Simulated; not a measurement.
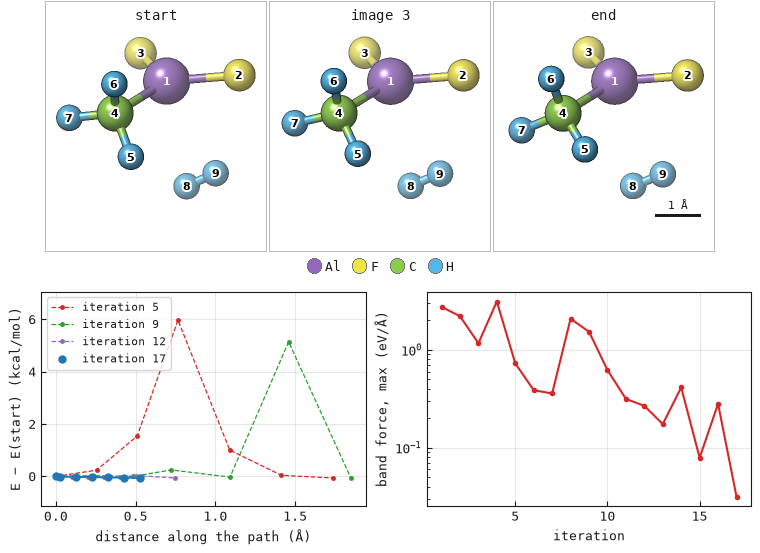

A nudged-elastic-band calculation for CH₅AlF₂, made up at the start of CH$_{3}$AlF$_{2}$ and H$_{2}$. Images are numbered from 0 (start) to 6 (end). The plot follows the band through its iterations. The picture is a ball-and-stick view, seen from a free direction.

Method: RKS PBE/6-31G* in the program. Set-up: 5 movable images; climbing image; force threshold 0.05 eV/Å; iteration limit 60; starting path through a guess of the saddle point.

Judge this run.

The run is converged, with reservations. The band converged in 17 iterations. The largest component of the band force went from 2.8 to 0.032 eV/Å. The first iteration put the highest image at 38.72 kcal/mol. No barrier shows: the energy is highest at the start, and the end lies 0.06 kcal/mol below the start.

Limits of the set-up: the start holds two separate molecules, 2.5 Å apart at their closest, whose relative position is a soft coordinate and is computed without a dispersion correction.

The run took 3.1 min on 1 thread of Arm Neoverse V1 (shared host), peak memory 0.13 GiB.
